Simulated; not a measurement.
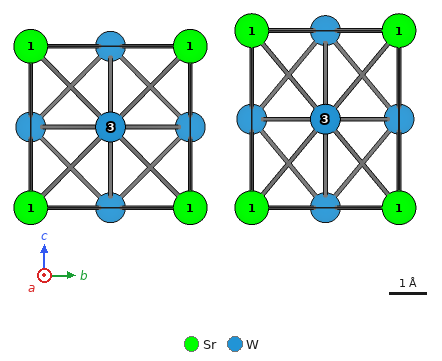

Two geometries of crystalline SrW₃ (a generated structure, set up in P4/mmm) (coarse preliminary run), drawn at one scale. One is the start of a relaxation, the other its converged end. The picture is a ball-and-stick view of the cell of the calculation, seen along the a axis.

These are results of an electronic-structure code, DFT PBE, scalar-relativistic, plane waves, PAW, not measurements. Settings: plane-wave cutoff 420 eV; k-point mesh 4 × 4 × 4; occupations gaussian; smearing width 0.1 eV; no spin polarisation; cell and atoms relaxed; force threshold 0.04 eV/Å; at most 70 steps.

### Which geometry has the lower energy?

The right one is the relaxed one. The energy falls by 55.9 meV per atom in 9 accepted moves (11 points after the start). All forces vanish by symmetry, so only the cell relaxes. Pressure: −7.13 GPa at the start and 0.11 GPa at the end. The line search rejected the trial step at point 1 of the run, counted from 0. The SCF was repeated once at an unchanged geometry on a basis and grid sized afresh for the cell, which shifted the energy by 0.1 meV per atom at most. No atom moves by more than 0.005 Å relative to the cell. The volume changes by −6.5 %, with a = b 4.340 → 4.007 Å (−7.7 %), c 4.391 → 4.819 Å (+9.7 %). Some distances before and after: W–W 3.069 → 2.833 Å, Sr–W 3.069 → 2.833 Å, Sr–W 3.087 → 3.133 Å, W–W 3.087 → 3.133 Å. The space group stays P4/mmm (No. 123).

Timing: the PBE cell relaxation behind this (4 atoms in its input) took 33 s of wall time on one thread of Arm Neoverse V2, with a peak memory of 0.42 GiB. Launch command: `dft run input.yaml --threads 1 --pin off --max-ram 2048MiB --backend cpu --events-out ev --progress --plain --runs-dir out`. The host was shared, and the program was a development build.
